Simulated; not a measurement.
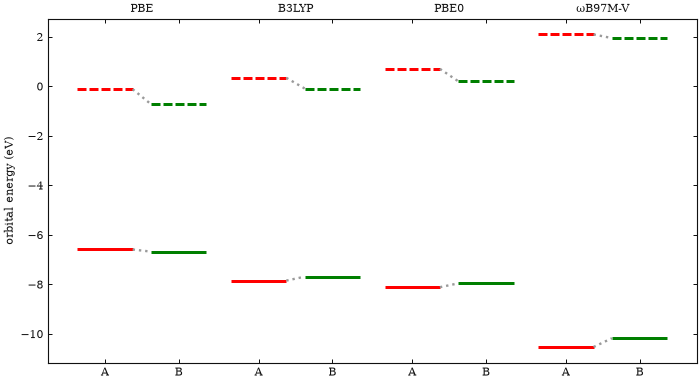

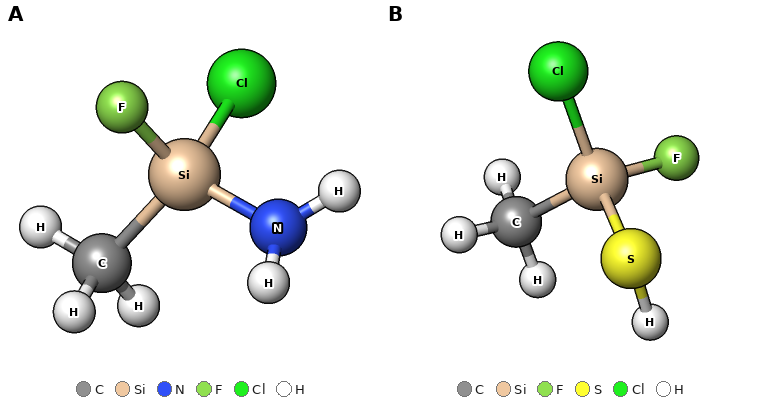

One change: A, CH₅ClFNSi (SMILES C[Si@](N)(F)Cl), becomes B, CH₄ClFSSi (SMILES C[Si@](F)(S)Cl). NH₂ on Si is replaced by SH. HOMO (solid) and LUMO (dashed) computed in def2-TZVPP at PBE0-D4/def2-TZVP geometries, both minima by their frequencies, gas phase. Empty levels above zero depend strongly on the basis.

Q: What does the change do to HOMO and LUMO?

A: PBE: the HOMO falls by 0.09 eV, the LUMO falls by 0.61 eV, and the separation goes from 6.48 to 5.95 eV. B3LYP: the HOMO rises by 0.16 eV, the LUMO falls by 0.43 eV, and the separation goes from 8.19 to 7.60 eV. PBE0: the HOMO rises by 0.16 eV, the LUMO falls by 0.50 eV, and the separation goes from 8.82 to 8.16 eV. ωB97M-V: the HOMO rises by 0.36 eV, the LUMO falls by 0.15 eV, and the separation goes from 12.63 to 12.12 eV.

Q: Do the functionals agree on the effect?

A: Not on every direction; the HOMO shift lies between −0.09 and 0.36 eV and the LUMO shift between −0.61 and −0.15 eV, while the separations themselves differ by up to 6.2 eV between functionals.
